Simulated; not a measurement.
A series of runs on SnO2 (2H monolayer).

The cell holds 3 atoms: 1 Sn and 2 O. Cell: a = 3.063 Å, b = 3.063 Å, c = 28.100 Å, α = 90.0°, β = 90.0°, γ = 120.0°. Vacuum lies along c.

```xyz
3
Lattice="3.0634 0.0000 0.0000 -1.5317 2.6530 0.0000 0.0000 0.0000 28.1000" Properties=species:S:1:pos:R:3
Sn    0.0000    1.7686   14.0500
O     1.5317    0.8843   15.2710
O     1.5317    0.8843   12.8290
```

The structure was relaxed with PBEsol. The runs that relaxed it are not among those shown.

G0W0 on PBEsol, 6×6×1 mesh, PAW set soft_1 files, bands and screening cutoff raised together. Program: an electronic-structure code.

| run | 1000 / bands | G0W0 gap (eV) |
| --- | --- | --- |
| 826 bands, 135 eV | 1.211 | 2.564 |
| 218 bands, 54 eV | 4.587 | 2.521 |
| 85 bands, 27 eV | 11.76 | 2.834 |

Question: Fit the values against 1000 / bands by a straight line and predict the withheld run, 455 bands, 90 eV (1000 / bands = 2.198). How good is the prediction?

Least squares: the means are x = 5.854 and y = 2.640 eV; Σ(x − x̄)(y − ȳ) = 1.648 and Σ(x − x̄)² = 58.1, so the slope is 0.02837.

G0W0: 2.474 +0.0284 x eV, with an r.m.s. residual of 0.060 eV. It predicts 2.536 eV; the run gave 2.496 eV, a miss of −0.040 eV, 12 % of the range of the series.

With all rows in place the slope between neighbours lies between -0.06886 and +0.04354, so the series is no line and its intercept is not to be trusted.

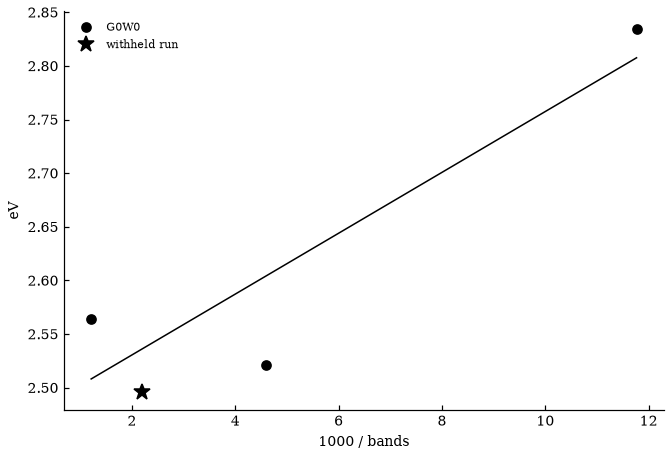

The fit and the withheld run.

Limits: not at the basis limit; coarse mesh for a sheet; no spin-orbit coupling.

[Paths, hosts, dates, memory and timing lines, banners, echoed tables and standing remarks are left out of the program output.]

Measured cost of this study's runs, whether or not they are used above (G0W0, PBEsol, SnO2, 3 atoms, k-mesh 6×6×1, cutoff 420 eV, contour deformation), all on 8 threads of Arm Neoverse V2, shared host:

| empty bands | screening cutoff | wall time |
| --- | --- | --- |
| 442 | 90 eV | 1.8 min |
| 205 | 54 eV | 20 s |
| 72 | 27 eV | 5.6 s |
| 813 | 135 eV | 7.5 min |

[Logs are printed without paths, hosts, clocks, repeated set-up lines and the standing remarks that a program may print on its own settings, such as how far it seeks lower states.]

[Runs of the session that timed out or met a known fault of the program may be left out.]

[Cells called generated may have been cut or substituted from an entry of the Crystallography Open Database or the Materials Project.]

[Hosts, paths, dates, database ids (printed as entryN), source tags and the programs' standing remarks are cut or masked in the printed files.]
